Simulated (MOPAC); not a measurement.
## Geometry relaxation, with input and output: CH5F2NOSn (charge +1) (part 1 of 2)

System: CH5F2NOSn, charge +1, multiplicity 2.
Method: PM6-D3H4X, unrestricted, dispersion D3H4X, COSMO solvent dmso (MOPAC 23.2.5).

The starting geometry was optimised with PM6-D3H4X.

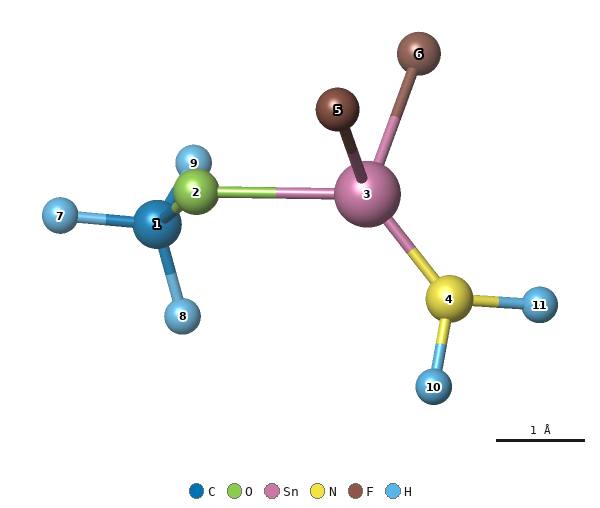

The structure as given in the input (ball-and-stick view, seen at a tilt; atoms are numbered from 1 in the order of the input). Sticks mark near contacts.

Input file (ch5f2nosn.mop)
```
PM6-D3H4X UHF DOUBLET EPS=46.8 CHARGE=1 GNORM=0.05 CYCLES=200 AUX(PRECISION=9) THREADS=1
CH5F2NOSn

C      0.000000 +1     0.000000 +1     0.000000 +1
O      1.422836 +1     0.000000 +1     0.000000 +1
Sn     2.394652 +1     1.746592 +1     0.000000 +1
N      2.378076 +1     2.829354 +1    -1.071210 +1
F      4.130938 +1     0.776074 +1     0.375337 +1
F      2.048956 +1     2.336981 +1     1.888500 +1
H     -0.267666 +1    -1.083364 +1    -0.004287 +1
H     -0.367831 +1     0.502098 +1    -0.920750 +1
H     -0.370559 +1     0.492414 +1     0.925481 +1
H      2.386979 +1     2.720167 +1    -2.149520 +1
H      2.409900 +1     3.903017 +1    -0.969062 +1
```

Command:
```bash
mopac ch5f2nosn.mop
```

The program's output
```
MOPAC v23.2.5
PM6-D3H4X CALCULATION RESULTS

 *  PM6-D3H4   - CORRECT DISPERSION AND HYDROGEN BOND TERMS USING THE D3H4 METHOD
 *  DOUBLET    - SPIN STATE DEFINED AS A DOUBLET
 *  UHF        - UNRESTRICTED HARTREE-FOCK CALCULATION
 *
 *
 *
 *                 CHARGE ON SYSTEM = +1
 *
 *
 *
 *  EPS=46.8   - USE COSMO IMPLICIT SOLVATION MODEL
 *  THREADS=1  - MULTI-THREADING NOT USED
 *  CYCLES=    - DO A MAXIMUM OF 200 STEPS
 *  GNORM      - EXIT WHEN GRADIENT NORM DROPS BELOW 0.050
 *  AUX        - OUTPUT AUXILIARY INFORMATION
PM6-D3H4X UHF DOUBLET EPS=46.8 CHARGE=1 GNORM=0.05 CYCLES=200 AUX(PRECISION=9) THREADS=1
 CH5F2NOSn

   ATOM   CHEMICAL          X               Y               Z
  NUMBER   SYMBOL      (ANGSTROMS)     (ANGSTROMS)     (ANGSTROMS)

     1       C          0.00000000  *   0.00000000  *   0.00000000  *
     2       O          1.42283600  *   0.00000000  *   0.00000000  *
     3      Sn          2.39465200  *   1.74659200  *   0.00000000  *
     4       N          2.37807600  *   2.82935400  *  -1.07121000  *
     5       F          4.13093800  *   0.77607400  *   0.37533700  *
     6       F          2.04895600  *   2.33698100  *   1.88850000  *
     7       H         -0.26766600  *  -1.08336400  *  -0.00428700  *
     8       H         -0.36783100  *   0.50209800  *  -0.92075000  *
     9       H         -0.37055900  *   0.49241400  *   0.92548100  *
    10       H          2.38697900  *   2.72016700  *  -2.14952000  *
    11       H          2.40990000  *   3.90301700  *  -0.96906200  *

          CARTESIAN COORDINATES

    NO.       ATOM           X           Y           Z

     1         C          0.0000      0.0000      0.0000
     2         O          1.4228      0.0000      0.0000
     3        Sn          2.3947      1.7466      0.0000
     4         N          2.3781      2.8294     -1.0712
     5         F          4.1309      0.7761      0.3753
     6         F          2.0490      2.3370      1.8885
     7         H         -0.2677     -1.0834     -0.0043
     8         H         -0.3678      0.5021     -0.9208
     9         H         -0.3706      0.4924      0.9255
    10         H          2.3870      2.7202     -2.1495
    11         H          2.4099      3.9030     -0.9691

           Empirical Formula: C H5 N O Sn F2  =    11 atoms

      MOLECULAR POINT GROUP   :   C1

 DOUBLET STATE CALCULATION

          UHF CALCULATION, NO. OF ALPHA ELECTRONS =   19
                           NO. OF BETA  ELECTRONS =   18

          Geometry optimization using EF

          DIAGONAL MATRIX USED AS START HESSIAN
```

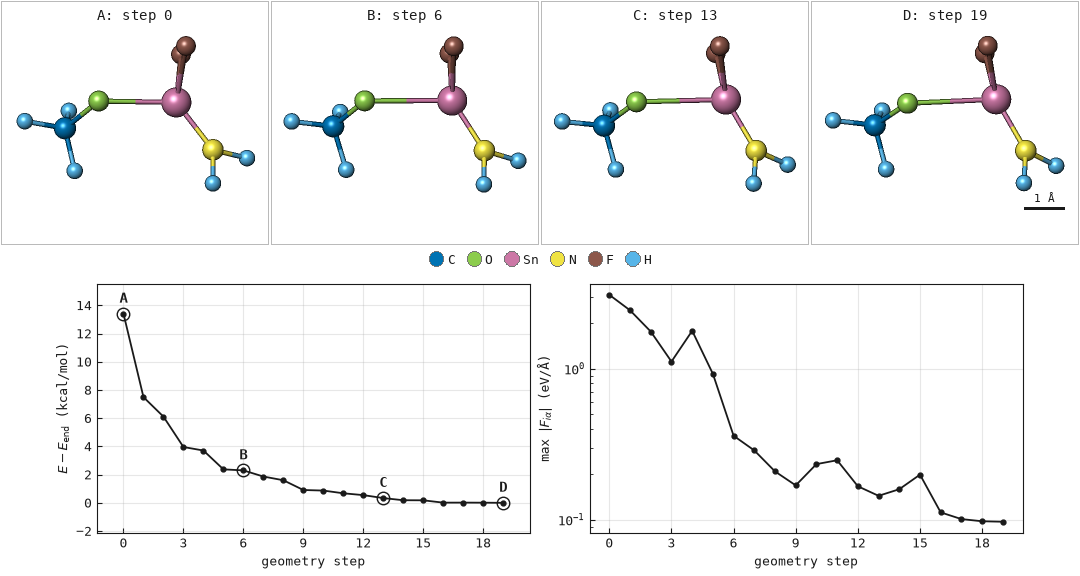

Frames of the relaxation (ball-and-stick view, seen at a tilt) above the curves, on which the letters mark them (steps are counted from 0).

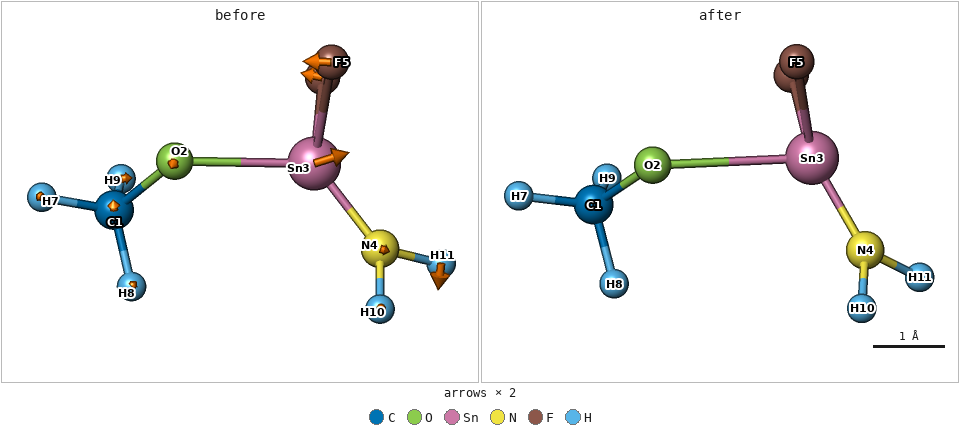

Before (left) and after (right) the relaxation, at one scale (ball-and-stick view, seen at a tilt). The orange arrows give the displacements, magnified 2 times. The atom that moves furthest after the best rigid fit is Sn3 (0.27 Å). Largest moves by element: Sn 0.27 Å, F 0.21 Å, H 0.20 Å, C 0.08 Å, O 0.08 Å, N 0.08 Å. Among the contacts that change: O2–Sn3 1.999 → 2.289 Å, C1–O2 1.423 → 1.355 Å, C1–H8 1.111 → 1.156 Å, Sn3–F5 2.024 → 1.985 Å. Among the angles that change: O2–Sn3–N4 128.0° → 116.6°, O2–Sn3–F5 89.9° → 78.6°, N4–Sn3–F6 116.8° → 127.4°. The energy falls by 13.4 kcal/mol in 19 geometry steps. The largest force component goes from 3.1 to 0.097 eV/Å. (Atoms are counted from 1 in the order of the input.)

```
 CYCLE:     1 TIME:   0.027 TIME LEFT:  2.00D  GRAD.:   131.507 HEAT: -31.35746
 CYCLE:     2 TIME:   0.016 TIME LEFT:  2.00D  GRAD.:   104.846 HEAT: -37.26799
 CYCLE:     3 TIME:   0.020 TIME LEFT:  2.00D  GRAD.:    83.651 HEAT: -38.65193
 CYCLE:     4 TIME:   0.008 TIME LEFT:  2.00D  GRAD.:    40.950 HEAT: -40.80370
 CYCLE:     5 TIME:   0.008 TIME LEFT:  2.00D  GRAD.:    71.243 HEAT: -41.05279
 CYCLE:     6 TIME:   0.012 TIME LEFT:  2.00D  GRAD.:    37.290 HEAT: -42.38749
 CYCLE:     7 TIME:   0.016 TIME LEFT:  2.00D  GRAD.:    18.975 HEAT: -42.46130
 CYCLE:     8 TIME:   0.008 TIME LEFT:  2.00D  GRAD.:    14.090 HEAT: -42.89665
 CYCLE:     9 TIME:   0.008 TIME LEFT:  2.00D  GRAD.:    10.352 HEAT: -43.15937
 CYCLE:    10 TIME:   0.012 TIME LEFT:  2.00D  GRAD.:    10.738 HEAT: -43.85085
 CYCLE:    11 TIME:   0.008 TIME LEFT:  2.00D  GRAD.:    12.203 HEAT: -43.89092
 CYCLE:    12 TIME:   0.008 TIME LEFT:  2.00D  GRAD.:    12.727 HEAT: -44.08391
 CYCLE:    13 TIME:   0.008 TIME LEFT:  2.00D  GRAD.:     8.438 HEAT: -44.21383
 CYCLE:    14 TIME:   0.012 TIME LEFT:  2.00D  GRAD.:     8.574 HEAT: -44.42360
 CYCLE:    15 TIME:   0.016 TIME LEFT:  2.00D  GRAD.:     7.923 HEAT: -44.57602
 CYCLE:    16 TIME:   0.008 TIME LEFT:  2.00D  GRAD.:     7.531 HEAT: -44.58163
 CYCLE:    17 TIME:   0.020 TIME LEFT:  2.00D  GRAD.:     6.467 HEAT: -44.74771
 CYCLE:    18 TIME:   0.047 TIME LEFT:  2.00D  GRAD.:     6.154 HEAT: -44.74522
 CYCLE:    19 TIME:   0.012 TIME LEFT:  2.00D  GRAD.:     5.738 HEAT: -44.75038
 CYCLE:    20 TIME:   0.023 TIME LEFT:  2.00D  GRAD.:     5.573 HEAT: -44.76047

     TRUST RADIUS NOW LESS THAN  0.00010 OPTIMIZATION TERMINATING
      THE GEOMETRY MAY NOT BE COMPLETELY OPTIMIZED
      (TO CONTINUE, ADD 'LET DDMIN=0.0' TO THE KEYWORD LINE)

 -------------------------------------------------------------------------------
 PM6-D3H4X UHF DOUBLET EPS=46.8 CHARGE=1 GNORM=0.05 CYCLES=200 AUX(PRECISION=9) THREADS=1
 CH5F2NOSn

     GEOMETRY OPTIMISED USING EIGENVECTOR FOLLOWING (EF).
     SCF FIELD WAS ACHIEVED

                              PM6-D3H4X CALCULATION

          FINAL HEAT OF FORMATION =        -44.76047 KCAL/MOL =    -187.27782 KJ/MOL
          VAN DER WAALS AREA      =        140.09 SQUARE ANGSTROMS

          DIELECTRIC ENERGY       =         -3.69172 EV
          COSMO AREA              =        140.09 SQUARE ANGSTROMS
          COSMO VOLUME            =        132.18 CUBIC ANGSTROMS

          GRADIENT NORM           =          5.57334          =       1.68043 PER ATOM
          IONIZATION POTENTIAL    =         11.207685 EV
          ALPHA SOMO LUMO (EV)    =        -11.803 -1.541
          BETA  SOMO LUMO (EV)    =        -11.208 -2.902
          NO. OF ALPHA ELECTRONS  =         19
          NO. OF BETA  ELECTRONS  =         18
          MOLECULAR WEIGHT        =        203.7434         POINT GROUP:  C1

          MOLECULAR DIMENSIONS (Angstroms)

            Atom       Atom       Distance
            H    11    H     7     5.80305
            H     8    F     5     4.17063
            H    10    F     6     3.64775

          SCF CALCULATIONS        =         36

          WALL-CLOCK TIME         =      0.324 SECONDS
          COMPUTATION TIME        =      0.320 SECONDS

       FINAL  POINT  AND  DERIVATIVES

   PARAMETER     ATOM    TYPE            VALUE        GRADIENT
      1          1  C    CARTESIAN X     0.032352     -1.981839  KCAL/ANGSTROM
      2          1  C    CARTESIAN Y    -0.083416     -0.059484  KCAL/ANGSTROM
      3          1  C    CARTESIAN Z     0.068920     -0.745031  KCAL/ANGSTROM
      4          2  O    CARTESIAN X     1.381209     -1.873173  KCAL/ANGSTROM
      5          2  O    CARTESIAN Y    -0.060086      0.770366  KCAL/ANGSTROM
      6          2  O    CARTESIAN Z    -0.053821      2.236236  KCAL/ANGSTROM
      7          3 Sn    CARTESIAN X     2.530798     -0.216761  KCAL/ANGSTROM
      8          3 Sn    CARTESIAN Y     1.917200     -0.284912  KCAL/ANGSTROM
      9          3 Sn    CARTESIAN Z     0.029006     -0.875293  KCAL/ANGSTROM
     10          4  N    CARTESIAN X     2.357684      0.337447  KCAL/ANGSTROM
     11          4  N    CARTESIAN Y     2.848577     -0.057446  KCAL/ANGSTROM
     12          4  N    CARTESIAN Z    -1.144368     -0.306224  KCAL/ANGSTROM
     13          5  F    CARTESIAN X     3.978772      1.489705  KCAL/ANGSTROM
     14          5  F    CARTESIAN Y     0.605969      1.020210  KCAL/ANGSTROM
     15          5  F    CARTESIAN Z     0.380349      0.115603  KCAL/ANGSTROM
     16          6  F    CARTESIAN X     1.942900      0.209133  KCAL/ANGSTROM
     17          6  F    CARTESIAN Y     2.212249     -0.207838  KCAL/ANGSTROM
     18          6  F    CARTESIAN Z     1.894011     -0.007391  KCAL/ANGSTROM
     19          7  H    CARTESIAN X    -0.316663      0.454016  KCAL/ANGSTROM
     20          7  H    CARTESIAN Y    -1.149211     -1.499630  KCAL/ANGSTROM
     21          7  H    CARTESIAN Z     0.079372     -0.712546  KCAL/ANGSTROM
     22          8  H    CARTESIAN X    -0.362676      0.991089  KCAL/ANGSTROM
     23          8  H    CARTESIAN Y     0.461239      0.485277  KCAL/ANGSTROM
     24          8  H    CARTESIAN Z    -0.870732      0.500088  KCAL/ANGSTROM
     25          9  H    CARTESIAN X    -0.335105      0.308980  KCAL/ANGSTROM
     26          9  H    CARTESIAN Y     0.531557     -0.864326  KCAL/ANGSTROM
     27          9  H    CARTESIAN Z     0.940380      0.298958  KCAL/ANGSTROM
     28         10  H    CARTESIAN X     2.377029     -1.708675  KCAL/ANGSTROM
     29         10  H    CARTESIAN Y     2.645718      0.017902  KCAL/ANGSTROM
     30         10  H    CARTESIAN Z    -2.217244     -0.547997  KCAL/ANGSTROM
     31         11  H    CARTESIAN X     2.202106      1.990079  KCAL/ANGSTROM
     32         11  H    CARTESIAN Y     3.929409      0.679882  KCAL/ANGSTROM
     33         11  H    CARTESIAN Z    -1.161121      0.043595  KCAL/ANGSTROM

   ATOM   CHEMICAL          X               Y               Z
  NUMBER   SYMBOL      (ANGSTROMS)     (ANGSTROMS)     (ANGSTROMS)

     1       C          0.03235244  *  -0.08341644  *   0.06891961  *
     2       O          1.38120867  *  -0.06008615  *  -0.05382147  *
     3      Sn          2.53079799  *   1.91719955  *   0.02900616  *
     4       N          2.35768440  *   2.84857651  *  -1.14436831  *
     5       F          3.97877159  *   0.60596886  *   0.38034896  *
     6       F          1.94289993  *   2.21224881  *   1.89401056  *
     7       H         -0.31666311  *  -1.14921145  *   0.07937224  *
     8       H         -0.36267603  *   0.46123921  *  -0.87073243  *
     9       H         -0.33510513  *   0.53155650  *   0.94038002  *
    10       H          2.37702861  *   2.64571827  *  -2.21724392  *
    11       H          2.20210610  *   3.92940868  *  -1.16112086  *

                             CARTESIAN COORDINATES

   1    C        0.032352441    -0.083416445     0.068919609
   2    O        1.381208669    -0.060086149    -0.053821470
   3   Sn        2.530797988     1.917199547     0.029006161
   4    N        2.357684400     2.848576508    -1.144368309
   5    F        3.978771593     0.605968857     0.380348956
   6    F        1.942899933     2.212248813     1.894010556
   7    H       -0.316663113    -1.149211449     0.079372244
   8    H       -0.362676030     0.461239208    -0.870732434
   9    H       -0.335105133     0.531556502     0.940380023
  10    H        2.377028609     2.645718267    -2.217243918
  11    H        2.202106099     3.929408679    -1.161120860

           Empirical Formula: C H5 N O Sn F2  =    11 atoms

      MOLECULAR POINT GROUP   :   C1

          ALPHA EIGENVALUES
 -38.08051 -37.84440 -32.95817 -32.66070 -25.25163 -18.83867 -18.10287 -17.63024
 -17.00893 -16.76562 -15.46546 -15.10933 -14.97511 -14.84093 -14.71797 -14.08324
 -13.12238 -12.66169 -11.80306  -1.54132   1.12551   2.39599   2.54758   2.93348
   3.96791   4.49454   4.96664   5.26420   5.38541

           BETA EIGENVALUES
 -38.08865 -37.86233 -32.67406 -30.00270 -23.99054 -18.61382 -17.34739 -16.79626
 -16.06973 -15.46622 -15.33129 -15.06222 -14.96638 -14.82495 -14.69567 -14.09136
 -12.24459 -11.20768  -2.90150  -1.44604   1.50139   2.52321   2.68689   3.21030
   4.30297   4.65856   4.99931   5.25985   5.38678

              NET ATOMIC CHARGES AND DIPOLE CONTRIBUTIONS

  ATOM NO.   TYPE          CHARGE      No. of ELECS.   s-Pop       p-Pop
    1          C          -0.278431        4.2784     1.12786     3.15057
    2          O          -0.231934        6.2319     1.89075     4.34118
    3         Sn           2.268722        1.7313     0.73492     0.99636
    4          N          -0.982506        5.9825     1.50730     4.47521
    5          F          -0.631019        7.6310     1.97972     5.65130
    6          F          -0.619519        7.6195     1.97892     5.64060
    7          H           0.209066        0.7909     0.79093
    8          H           0.286198        0.7138     0.71380
    9          H           0.235837        0.7642     0.76416
   10          H           0.373024        0.6270     0.62698
   11          H           0.370565        0.6294     0.62944
 DIPOLE           X         Y         Z       TOTAL
 POINT-CHG.    -7.115     3.351    -7.840    11.105
 HYBRID         0.315     0.544    -0.425     0.759
 SUM           -6.800     3.895    -8.265    11.390

          ATOMIC ORBITAL ELECTRON POPULATIONS

     Atom    s        px        py        pz
    1  C   1.12786   0.81989   1.20586   1.12483
    2  O   1.89075   1.29876   1.79699   1.24544
    3 Sn   0.73492   0.34435   0.31879   0.33322
    4  N   1.50730   1.80219   1.34023   1.33279
    5  F   1.97972   1.81809   1.85295   1.98026
    6  F   1.97892   1.95800   1.98216   1.70043
    7  H   0.79093
    8  H   0.71380
    9  H   0.76416
   10  H   0.62698
   11  H   0.62944

                    (SZ)    =    0.500000
                    (S**2)  =    0.764369

          ATOMIC ORBITAL SPIN POPULATIONS

    Atom   Total    s     px     py     pz
         Atomic
    1  C -0.0123 -0.013 -0.064 -0.006  0.071
    2  O  0.8715  0.018  0.065  0.057  0.731
    3 Sn -0.0268 -0.010 -0.004 -0.013  0.000
    4  N -0.0065 -0.001 -0.003 -0.002 -0.000
    5  F -0.0073 -0.000 -0.005 -0.001 -0.000
    6  F -0.0032 -0.000  0.000 -0.001 -0.003
    7  H  0.0027  0.003
    8  H  0.1211  0.121
    9  H  0.0614  0.061
   10  H  0.0004  0.000
   11  H -0.0011 -0.001

 *                    *
 * JOB ENDED NORMALLY *
 *                    *

 TOTAL JOB TIME:             0.33 SECONDS

 == MOPAC DONE ==
```

Trajectory as extended XYZ (Å, eV, eV/Å), 20 frames, from step=0 to step=19
```
11
Properties=species:S:1:pos:R:3:forces:R:3 step=0 energy=-1.35979
C     0.0000    0.0000    0.0000    1.9666  -0.8495  -0.0517
O     1.4228    0.0000    0.0000   -2.8409  -2.1890   0.0289
Sn    2.3947    1.7466    0.0000    1.9054   3.0798   0.1340
N     2.3781    2.8294   -1.0712    0.0169  -0.7236   0.3178
F     4.1309    0.7761    0.3753   -0.4439   0.0635  -0.0351
F     2.0490    2.3370    1.8885   -0.0241  -0.2483  -0.3182
H    -0.2677   -1.0834   -0.0043   -0.1704  -0.3039   0.0124
H    -0.3678    0.5021   -0.9207   -0.1560   0.4942  -0.3759
H    -0.3706    0.4924    0.9255   -0.1430   0.4623   0.3683
H     2.3870    2.7202   -2.1495   -0.0396   0.0736  -0.0876
H     2.4099    3.9030   -0.9691   -0.0711   0.1409   0.0071
```
